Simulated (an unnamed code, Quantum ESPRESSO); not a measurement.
# Work function of Ir(100), 5 layers, one monolayer of Co on bridge sites, part 4 of 10

Wanted: work functions and the surface dipole of Ir(100), 5 layers, one monolayer of Co on bridge sites at several levels, with their cost.

Quantum ESPRESSO 7.5; plane-wave DFT, PBE, GBRV ultrasoft pseudopotentials; geometry and cross-check by the unnamed code with PAW datasets.

So far. Step 7 (Projected density of states): The atomic orbitals miss 0.1 % of the occupied states; for empty states the projections can miss much more. Step 8 (SCF with pw.x, with startingpot = atomic): The message is a late symptom: the SCF loop had diverged, with an estimated accuracy of 3.71e+04 Ry in its last cycle.

**9. Self-consistent run**

A plain periodic run, loosely converged, makes a sound starting density. Its levels are not used.

Input file esm.pre.in:

```
&control
  prefix = 'esm.pre'
  outdir = './out'
  pseudo_dir = './pseudo'
  calculation = 'scf'
  tprnfor = .true.
/
&system
  ibrav = 0
  nat = 6
  ntyp = 2
  ecutwfc = 40
  ecutrho = 200
  occupations = 'smearing'
  smearing = 'mv'
  degauss = 0.02
/
&electrons
  conv_thr = 1e-05
  mixing_beta = 0.4
  electron_maxstep = 120
  mixing_mode = 'local-TF'
/
ATOMIC_SPECIES
  Ir  192.2170  ir_pbe_v1.2.uspp.F.UPF
  Co  58.9332  co_pbe_v1.2.uspp.F.UPF
CELL_PARAMETERS angstrom
  2.71529003980000 0.00000000000000 0.00000000000000
  0.00000000000000 2.71529003980000 0.00000000000000
  0.00000000000000 0.00000000000000 26.68000000000000
ATOMIC_POSITIONS crystal
  Ir  0.000000000000 0.000000000000 -0.181805035141
  Ir  0.500000000000 0.500000000000 -0.109841017141
  Ir  0.000000000000 0.000000000000 -0.037876999141
  Ir  0.500000000000 0.500000000000 0.036416219551
  Ir  0.000000000000 0.000000000000 0.108221843622
  Co  0.500000000000 0.000000000000 0.181805035141
K_POINTS automatic
  10 10 1 0 0 0
```

Run with:

```console
> OMP_NUM_THREADS=1 mpirun -n 4 pw.x -nk 4 -in esm.pre.in > esm.pre.out
```

The log of the run:

```text
[banner, memory and clock lines left out]
Program PWSCF v.7.5 starts
[citation notice left out]

[...]
Message from routine setup:
[...]
bravais-lattice index     =            0
     lattice parameter (alat)  =       5.1312  a.u.
     unit-cell volume          =    1327.4399 (a.u.)^3
     number of atoms/cell      =            6
     number of atomic types    =            2
     number of electrons       =        92.00
     number of Kohn-Sham states=           55
     kinetic-energy cutoff     =      40.0000  Ry
     charge density cutoff     =     200.0000  Ry
     scf convergence threshold =      1.0E-05
     mixing beta               =       0.4000
     number of iterations used =            8  local-TF  mixing
     Exchange-correlation= SLA  PW   PBE  PBE
                           (   1   4   3   4   0   0   0)

[...]
PseudoPot. # 1 for Ir read from file:
     ./pseudo/ir_pbe_v1.2.uspp.F.UPF
     Pseudo is Ultrasoft + core correction, Zval = 15.0
     Generated by new atomic code, or converted to UPF format
     Using radial grid of  983 points,  7 beta functions with:
                l(1) =   0
                l(2) =   0
                l(3) =   1
                l(4) =   1
                l(5) =   1
                l(6) =   2
                l(7) =   2
     Q(r) pseudized with  8 coefficients,  rinner =    1.400   1.400   1.400
                                                       1.400   1.400

     PseudoPot. # 2 for Co read from file:
     ./pseudo/co_pbe_v1.2.uspp.F.UPF
     Pseudo is Ultrasoft + core correction, Zval = 17.0
     Generated by new atomic code, or converted to UPF format
     Using radial grid of  863 points,  6 beta functions with:
                l(1) =   0
                l(2) =   0
                l(3) =   1
                l(4) =   1
                l(5) =   2
                l(6) =   2
     Q(r) pseudized with  8 coefficients,  rinner =    1.200   1.200   1.200
                                                       1.200   1.200

     atomic species   valence    mass     pseudopotential
     Ir               15.00   192.21700     Ir( 1.00)
     Co               17.00    58.93320     Co( 1.00)

      4 Sym. Ops. (no inversion) found

[...]
number of k points=    36  Marzari-Vanderbilt smearing, width (Ry)=  0.0200
[...]
Dense  grid:    63583 G-vectors     FFT dimensions: (  24,  24, 240)

     Smooth grid:    45511 G-vectors     FFT dimensions: (  24,  24, 216)

     Check: negative core charge=   -0.000006

     Initial potential from superposition of free atoms

     starting charge      88.4998, renormalised to      92.0000

     negative rho (up, down):  1.838E+00 0.000E+00
     Starting wfcs are   73 randomized atomic wfcs

     Self-consistent Calculation

     iteration #  1     ecut=    40.00 Ry     beta= 0.40
     Davidson diagonalization with overlap
     ethr =  1.00E-02,  avg # of iterations =  9.1

     negative rho (up, down):  1.854E+00 0.000E+00

     total energy              =   -1181.02213950 Ry
     estimated scf accuracy    <    2535.04112438 Ry

     iteration #  2     ecut=    40.00 Ry     beta= 0.40
[...]
negative rho (up, down):  1.978E+00 0.000E+00

[...]
total energy              =   -1206.36036905 Ry
     estimated scf accuracy    <     326.92152743 Ry

     iteration #  3     ecut=    40.00 Ry     beta= 0.40
[...]
negative rho (up, down):  1.939E+00 0.000E+00

[...]
total energy              =   -1208.11960999 Ry
     estimated scf accuracy    <      20.41475472 Ry

     iteration #  4     ecut=    40.00 Ry     beta= 0.40
[...]
negative rho (up, down):  1.867E+00 0.000E+00

[...]
total energy              =   -1207.87218497 Ry
     estimated scf accuracy    <       5.62831095 Ry

     iteration #  5     ecut=    40.00 Ry     beta= 0.40
[...]
negative rho (up, down):  1.829E+00 0.000E+00

[...]
total energy              =   -1208.10878747 Ry
     estimated scf accuracy    <      16.51904893 Ry

     iteration #  6     ecut=    40.00 Ry     beta= 0.40
[...]
negative rho (up, down):  1.779E+00 0.000E+00

[...]
total energy              =   -1207.90296853 Ry
     estimated scf accuracy    <       4.70280607 Ry

[...]
iteration # 24     ecut=    40.00 Ry     beta= 0.40
[...]
negative rho (up, down):  1.559E+00 0.000E+00

[...]
total energy              =   -1207.12648392 Ry
     estimated scf accuracy    <       0.00022004 Ry

     iteration # 25     ecut=    40.00 Ry     beta= 0.40
[...]
negative rho (up, down):  1.557E+00 0.000E+00

[...]
total energy              =   -1207.12646054 Ry
     estimated scf accuracy    <       0.00003899 Ry

     iteration # 26     ecut=    40.00 Ry     beta= 0.40
[...]
negative rho (up, down):  1.556E+00 0.000E+00

[...]
total energy              =   -1207.12646119 Ry
     estimated scf accuracy    <       0.00001333 Ry

     iteration # 27     ecut=    40.00 Ry     beta= 0.40
[...]
negative rho (up, down):  1.555E+00 0.000E+00

[...]
End of self-consistent calculation

          k = 0.0000 0.0000 0.0000 (  5709 PWs)   bands (ev):

   -87.3923 -50.8391 -50.6737 -50.5388 -42.8558 -42.7145 -42.4569 -42.4484
   -42.4479 -42.3823 -42.3764 -42.2752 -42.2571 -42.2517 -42.1789 -42.1443
   -41.6729 -41.6200 -41.6093  -3.3354  -2.1383  -0.6756  -0.3956   0.1364
     0.2123   0.6923   1.6335   2.0189   2.4929   3.1033   3.5692   3.6405
     4.1696   4.3908   4.5035   4.7098   5.2442   5.2996   5.5730   5.6102
     5.9755   6.1802   6.2618   6.4810   6.5361   6.5639   7.0268   7.3119
     7.4202   7.6864   7.7340   7.7599   8.0691   8.2532   8.3672

          k = 0.0000 0.1000 0.0000 (  5669 PWs)   bands (ev):

   -87.3918 -50.8385 -50.6732 -50.5452 -42.8418 -42.7182 -42.5142 -42.4718
   -42.4398 -42.3768 -42.3764 -42.3139 -42.2570 -42.2563 -42.1793 -42.1776
   -41.6704 -41.6573 -41.6066  -3.0545  -1.8956  -0.4701  -0.2001   0.3504
     0.4193   0.9027   1.7737   2.0964   2.6004   3.2238   3.5534   3.6463
     3.9719   4.1532   4.2446   4.7971   5.1122   5.1138   5.5954   5.7764
     5.9782   5.9977   6.0139   6.1556   6.5721   6.5881   6.9350   7.0095
     7.0611   7.5175   7.7214   7.7854   8.0383   8.3877   8.7067

[...]
the Fermi energy is     7.0774 ev

!    total energy              =   -1207.12646129 Ry
     estimated scf accuracy    <       0.00000157 Ry
     smearing contrib. (-TS)   =       0.00211791 Ry
     internal energy E=F+TS    =   -1207.12857921 Ry

     The total energy is F=E-TS. E is the sum of the following terms:
     one-electron contribution =  -10952.33398197 Ry
     hartree contribution      =    5502.96072304 Ry
     xc contribution           =    -284.38671536 Ry
     ewald contribution        =    4526.63139507 Ry

     convergence has been achieved in  27 iterations

     negative rho (up, down):  1.555E+00 0.000E+00

     Forces acting on atoms (cartesian axes, Ry/au):

     atom    1 type  1   force =     0.00000000    0.00000000    0.02484206
     atom    2 type  1   force =     0.00000000    0.00000000   -0.03289161
     atom    3 type  1   force =     0.00000000    0.00000000    0.00791692
     atom    4 type  1   force =     0.00000000    0.00000000    0.00160846
     atom    5 type  1   force =     0.00000000    0.00000000    0.00421349
     atom    6 type  2   force =     0.00000000    0.00000000   -0.00568933

     Total force =     0.042595     Total SCF correction =     0.008227
     SCF correction compared to forces is large: reduce conv_thr to get better values

[...]
```

This step gave:

| Item | Value |
| --- | --- |
| free energy | -16423.7922 eV |

**10. Ground state: open boundaries by the effective screening medium**

The run with open boundaries is repeated, now from the density of the periodic run.

Open boundaries by another road: assume_isolated = 'esm' with bc1, the slab centred on z = 0.

esm.in, as its differences from the input of step 9:

```diff
@@ -1,3 +1,3 @@
 &control
-  prefix = 'esm.pre'
+  prefix = 'esm'
   outdir = './out'
@@ -16,5 +16,7 @@
   degauss = 0.02
+  assume_isolated = 'esm'
+  esm_bc = 'bc1'
 /
 &electrons
-  conv_thr = 1e-05
+  conv_thr = 1e-07
   mixing_beta = 0.4
@@ -22,2 +24,3 @@
   mixing_mode = 'local-TF'
+  startingpot = 'file'
 /
```

Run with:

```console
> cp -r out/esm.pre.save out/esm.save
> OMP_NUM_THREADS=1 mpirun -n 4 pw.x -nk 4 -in esm.in > esm.out
```

The log of the run:

```text
[banner, memory and clock lines left out]
Program PWSCF v.7.5 starts
[citation notice left out]

[...]
Message from routine setup:
[...]
bravais-lattice index     =            0
     lattice parameter (alat)  =       5.1312  a.u.
     unit-cell volume          =    1327.4399 (a.u.)^3
     number of atoms/cell      =            6
     number of atomic types    =            2
     number of electrons       =        92.00
     number of Kohn-Sham states=           55
     kinetic-energy cutoff     =      40.0000  Ry
     charge density cutoff     =     200.0000  Ry
     scf convergence threshold =      1.0E-07
     mixing beta               =       0.4000
     number of iterations used =            8  local-TF  mixing
     Exchange-correlation= SLA  PW   PBE  PBE
                           (   1   4   3   4   0   0   0)

     Effective Screening Medium Method
     Boundary Conditions: Vacuum-Slab-Vacuum
     total charge in unit cell        =   0.0000
     grid points for fit at edges     =        4

[...]
PseudoPot. # 1 for Ir read from file:
     ./pseudo/ir_pbe_v1.2.uspp.F.UPF
     Pseudo is Ultrasoft + core correction, Zval = 15.0
     Generated by new atomic code, or converted to UPF format
     Using radial grid of  983 points,  7 beta functions with:
                l(1) =   0
                l(2) =   0
                l(3) =   1
                l(4) =   1
                l(5) =   1
                l(6) =   2
                l(7) =   2
     Q(r) pseudized with  8 coefficients,  rinner =    1.400   1.400   1.400
                                                       1.400   1.400

     PseudoPot. # 2 for Co read from file:
     ./pseudo/co_pbe_v1.2.uspp.F.UPF
     Pseudo is Ultrasoft + core correction, Zval = 17.0
     Generated by new atomic code, or converted to UPF format
     Using radial grid of  863 points,  6 beta functions with:
                l(1) =   0
                l(2) =   0
                l(3) =   1
                l(4) =   1
                l(5) =   2
                l(6) =   2
     Q(r) pseudized with  8 coefficients,  rinner =    1.200   1.200   1.200
                                                       1.200   1.200

     atomic species   valence    mass     pseudopotential
     Ir               15.00   192.21700     Ir( 1.00)
     Co               17.00    58.93320     Co( 1.00)

      4 Sym. Ops. (no inversion) found

[...]
number of k points=    36  Marzari-Vanderbilt smearing, width (Ry)=  0.0200
[...]
Dense  grid:    63583 G-vectors     FFT dimensions: (  24,  24, 240)

     Smooth grid:    45511 G-vectors     FFT dimensions: (  24,  24, 216)

     Check: negative core charge=   -0.000006

     The initial density is read from file :
     ./out/esm.save/charge-density

     negative rho (up, down):  1.555E+00 0.000E+00
     Starting wfcs are   73 randomized atomic wfcs

     Self-consistent Calculation

     iteration #  1     ecut=    40.00 Ry     beta= 0.40
     Davidson diagonalization with overlap
     c_bands:  1 eigenvalues not converged
     c_bands:  3 eigenvalues not converged
     c_bands:  3 eigenvalues not converged
     c_bands:  2 eigenvalues not converged
     c_bands:  2 eigenvalues not converged
     c_bands:  4 eigenvalues not converged
     c_bands:  1 eigenvalues not converged
     ethr =  1.00E-05,  avg # of iterations = 22.9

     negative rho (up, down):  1.544E+00 0.000E+00

     total energy              =   -1207.00193162 Ry
     estimated scf accuracy    <       6.43573449 Ry

     iteration #  2     ecut=    40.00 Ry     beta= 0.40
[...]
negative rho (up, down):  1.559E+00 0.000E+00

[...]
total energy              =   -1206.82863752 Ry
     estimated scf accuracy    <      26.33422246 Ry

     iteration #  3     ecut=    40.00 Ry     beta= 0.40
[...]
negative rho (up, down):  1.556E+00 0.000E+00

[...]
total energy              =   -1207.12058334 Ry
     estimated scf accuracy    <       2.78848490 Ry

     iteration #  4     ecut=    40.00 Ry     beta= 0.40
[...]
negative rho (up, down):  1.556E+00 0.000E+00

[...]
total energy              =   -1207.12463505 Ry
     estimated scf accuracy    <       0.50580809 Ry

     iteration #  5     ecut=    40.00 Ry     beta= 0.40
[...]
negative rho (up, down):  1.555E+00 0.000E+00

[...]
total energy              =   -1207.12431304 Ry
     estimated scf accuracy    <       0.07072121 Ry

     iteration #  6     ecut=    40.00 Ry     beta= 0.40
[...]
negative rho (up, down):  1.556E+00 0.000E+00

[...]
total energy              =   -1207.12555048 Ry
     estimated scf accuracy    <       0.03299415 Ry

[...]
iteration # 20     ecut=    40.00 Ry     beta= 0.40
[...]
negative rho (up, down):  1.555E+00 0.000E+00

[...]
total energy              =   -1207.12630508 Ry
     estimated scf accuracy    <       0.00000072 Ry

     iteration # 21     ecut=    40.00 Ry     beta= 0.40
[...]
negative rho (up, down):  1.555E+00 0.000E+00

[...]
total energy              =   -1207.12630806 Ry
     estimated scf accuracy    <       0.00000025 Ry

     iteration # 22     ecut=    40.00 Ry     beta= 0.40
[...]
negative rho (up, down):  1.555E+00 0.000E+00

[...]
total energy              =   -1207.12631065 Ry
     estimated scf accuracy    <       0.00000010 Ry

     iteration # 23     ecut=    40.00 Ry     beta= 0.40
[...]
negative rho (up, down):  1.555E+00 0.000E+00

[...]
End of self-consistent calculation

          k = 0.0000 0.0000 0.0000 (  5709 PWs)   bands (ev):

   -99.4158 -62.8622 -62.6965 -62.5630 -54.8792 -54.7378 -54.4801 -54.4721
   -54.4715 -54.4057 -54.3999 -54.2985 -54.2806 -54.2752 -54.2018 -54.1673
   -53.6964 -53.6432 -53.6323 -15.3590 -14.1620 -12.6991 -12.4193 -11.8872
   -11.8112 -11.3314 -10.3900 -10.0052  -9.5306  -8.9204  -8.4543  -8.3831
    -7.8539  -7.6327  -7.5198  -7.3133  -6.7782  -6.7238  -6.4481  -6.4132
    -6.0481  -5.8434  -5.7649  -5.5422  -5.4875  -5.4596  -4.9965  -4.7115
    -4.6032  -4.3367  -4.2967  -4.2635  -3.9545  -3.7703  -3.6561

          k = 0.0000 0.1000 0.0000 (  5669 PWs)   bands (ev):

   -99.4153 -62.8616 -62.6960 -62.5693 -54.8653 -54.7414 -54.5377 -54.4953
   -54.4635 -54.4002 -54.3998 -54.3373 -54.2804 -54.2797 -54.2022 -54.2007
   -53.6939 -53.6805 -53.6297 -15.0781 -13.9193 -12.4936 -12.2237 -11.6733
   -11.6042 -11.1210 -10.2499  -9.9275  -9.4231  -8.7998  -8.4702  -8.3772
    -8.0516  -7.8703  -7.7786  -7.2265  -6.9112  -6.9092  -6.4265  -6.2463
    -6.0448  -6.0259  -6.0119  -5.8678  -5.4514  -5.4364  -5.0841  -5.0138
    -4.9622  -4.5058  -4.3115  -4.2381  -3.9851  -3.6357  -3.3215

[...]
the Fermi energy is    -4.9459 ev

!    total energy              =   -1207.12630326 Ry
     estimated scf accuracy    <       0.00000008 Ry
     smearing contrib. (-TS)   =       0.00210597 Ry
     internal energy E=F+TS    =   -1207.12840923 Ry

     The total energy is F=E-TS. E is the sum of the following terms:
     one-electron contribution =   29515.89255400 Ry
     hartree contribution      =  -14771.80843937 Ry
     xc contribution           =    -284.38535985 Ry
     ewald contribution        =  -15666.82716401 Ry

     convergence has been achieved in  23 iterations

     negative rho (up, down):  1.555E+00 0.000E+00

     Forces acting on atoms (cartesian axes, Ry/au):

     atom    1 type  1   force =     0.00000000    0.00000000    0.02442639
     atom    2 type  1   force =     0.00000000    0.00000000   -0.03310951
     atom    3 type  1   force =     0.00000000    0.00000000    0.00752496
     atom    4 type  1   force =     0.00000000    0.00000000    0.00117935
     atom    5 type  1   force =     0.00000000    0.00000000    0.00400036
     atom    6 type  2   force =     0.00000000    0.00000000   -0.00404278

     Total force =     0.042229     Total SCF correction =     0.003008

[...]
```

This step gave:

```
free energy                                                    : -16423.7900 eV
Fermi energy                                                   : -4.946 eV
vacuum line at the lower end of the cell, over the Fermi level : 5.538 eV
vacuum line at the upper end of the cell, over the Fermi level : 4.353 eV
```

The potential energy, planar mean oscillates, so the rows of the table below give means over windows of 1.95 Å about each position, cut where the curve ends. Its maxima inside the range that stand out by 2 % of the span (Å: eV): -3.9: -3.87, -2.0: -4.29, 0.0: -3.48, 1.9: -4.40, 4.0: -1.13. Its minima: -4.9: -22.3, -2.9: -22.9, -1.0: -23.0, 1.0: -23.0, 2.9: -22.8, 4.9: -18.3.

Electrostatic potential energy of an electron; zero at the Fermi level. The potential energy, planar mean by z; means over each step:

```
 z (Å)  potential energy, planar mean (eV)
-12.37                                5.54
-10.42                                5.54
 -8.47                                5.53
 -6.52                                3.44
 -4.57                               -13.3
 -2.62                               -14.1
 -0.67                               -13.7
  1.28                               -14.1
  3.23                               -12.6
  5.18                               -7.28
  7.13                                4.07
  9.08                                4.35
 11.03                                4.35
 12.98                                4.35
```

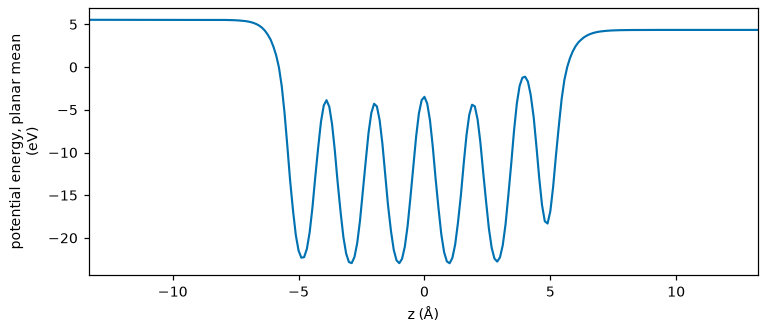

Potential energy, planar mean, plotted against z.

The vacuum levels are read from the outermost 0.7 Å of the cell on either side.

The run needed 23 iterations to bring the estimated error under 1e-07 Ry; the largest force on any atom, held or free, is 0.85 eV/Å.

The upper level is 4.353 eV against 4.346 eV from the periodic run.

(Part 4 of 10 ends here.)

[Logs are printed without paths, hosts, clocks, repeated set-up lines and the standing remarks that a program may print on its own settings, such as how far it seeks lower states.]

[Hosts, paths, dates, database ids (printed as entryN), source tags and the programs' standing remarks are cut or masked in the printed files.]

[Maps of the electrostatic potential energy from the unnamed code leave out the sawtooth potential of an applied field or a dipole correction, so their vacuum need not be flat; planar profiles and work functions include it.]
